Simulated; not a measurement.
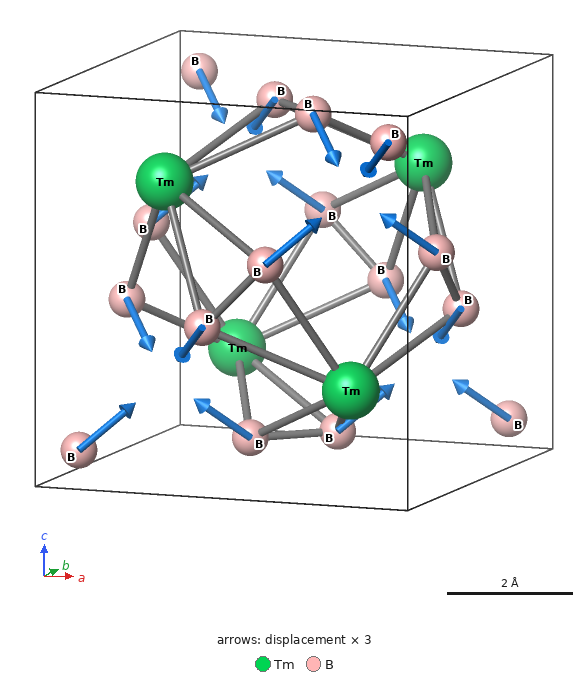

This is a relaxation of crystalline TmB$_{4}$ (a generated structure, set up in F-43m) (coarse preliminary run). The starting structure is drawn; blue arrows show the displacements (the part carried along by the change of the cell is left out), 3 times their true length.

A ball-and-stick model of the conventional cell (4 times the calculation's cell), seen slightly off an axis. Lengths and directions refer to the drawn axes.

The calculation used DFT PBE, scalar-relativistic, plane waves, PAW; 4f electrons in the core of a trivalent norm-conserving potential.

The input:
```yaml
crystal:
  lattice:
    - [0.0, 3.19871943, 3.19871943]
    - [3.19871943, 0.0, 3.19871943]
    - [3.19871943, 3.19871943, 0.0]
  atoms:
    - { symbol: Tm, position: [0.25, 0.25, 0.25] }
    - { symbol: B, position: [0.91555783, 0.91555783, 0.91555783] }
    - { symbol: B, position: [0.91555783, 0.91555783, 0.2533265] }
    - { symbol: B, position: [0.91555783, 0.2533265, 0.91555783] }
    - { symbol: B, position: [0.2533265, 0.91555783, 0.91555783] }
basis:
  ecutwfc: 690
kpoints:
  mp_grid: { grid: [6, 6, 6] }
hamiltonian:
  xc: pbe
  pseudopotentials:
    kind: paw
    paw: { Tm: "pseudopotentials/pbe/nc/lanthanide_3plus/Tm.nc.paw" }
scf:
  occupations: { method: gaussian, width: 0.1 }
  lower_state_search: "off"
output:
  forces: true
  stress: true
  eigenvalues: true
relax:
  adjacent_minimum: "off"
  f_tol: 0.04
  max_steps: 70
  cell: { stress_tol: 0.4 }
```

Launched with:
```bash
dft run input.yaml --threads 1 --pin off --max-ram 2560MiB --backend cpu --events-out ev --progress --plain --runs-dir out
```

Q: Describe the change and its energy.

A: The energy falls by 421 meV per atom in 7 accepted moves (8 points after the start). Largest force component: 3.9 eV/Å at the start, 0.0063 eV/Å at the end. Pressure: 13.33 GPa at the start and −0.21 GPa at the end. At 1 point the geometry stayed and the basis and grid were re-selected for the new cell (energy shift of 1.1 meV per atom at most each time). The largest moves relative to the cell, 0.41 Å, are those of B2, B3, B4 and B5. B5 goes along [−1 −1 1]. Tm stays in place. Cell: a = b = c 6.397 → 5.941 Å (−7.1 %). Volume −19.9 %. Near-neighbour distances that change, for instance: B2–B3 2.996 → 2.116 Å, B2–B3 (another image) 1.528 → 2.085 Å, Tm1–B2 2.612 → 2.462 Å. Bond angles that change, for instance: Tm1–B2–B5 125.0° → 115.5°, Tm1–B2–B3 73.0° → 64.9°, Tm1–B2–Tm1 120.0° → 117.2°. The space group stays F-43m (No. 216).

Run time: the PBE cell relaxation behind this (5 atoms in its input) needed 35 s on one thread of Arm Neoverse V1, with a peak memory of 0.27 GiB. The host was shared with other jobs. The program was a development build.
